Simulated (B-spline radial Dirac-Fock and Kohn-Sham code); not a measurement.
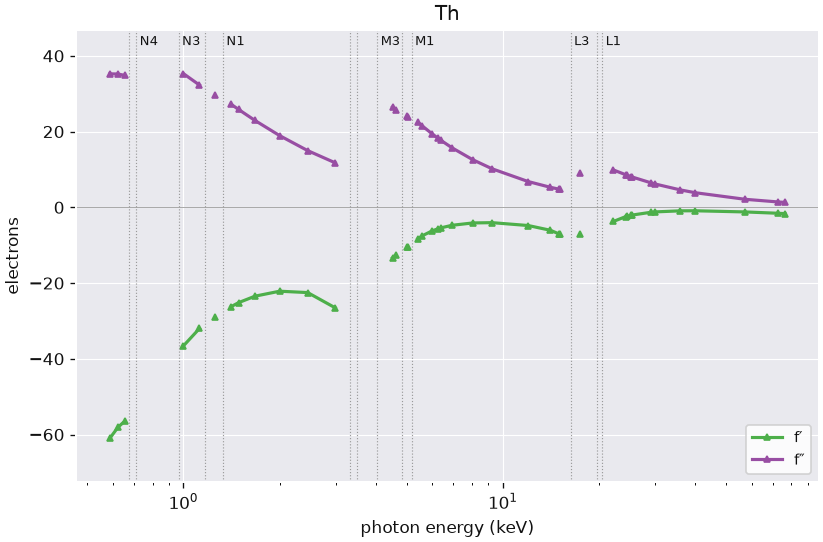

Anomalous X-ray scattering factors f′ and f″ against photon energy at the marked points (none within 2.5 % of an edge; lines break at edges), with edges marked. It refers to the thorium atom. Method: a dispersion relation over the photoeffect in a Dirac–Hartree–Slater potential, tabulated edges, no fine structure (computed with a radial B-spline solver).

Summarise the result.

Edges in the range: L1 20.47 keV, L2 19.69 keV, L3 16.30 keV, M1 5.182 keV, M2 4.830 keV, M3 4.046 keV, M4 3.491 keV, M5 3.332 keV, N1 1.330 keV, N2 1.168 keV, N3 966.4 eV, N4 712.1 eV, N5 675.2 eV. f″ steps up at an edge and f′ dips there, most visibly at the strong ones. At Cu Kα (8.048 keV) f′ = −4.12 and f″ = 12.6. At Mo Kα (17.48 keV) f′ = −7.07 and f″ = 8.94. At Cr Kα (5.415 keV) f′ = −8.32 and f″ = 22.5.
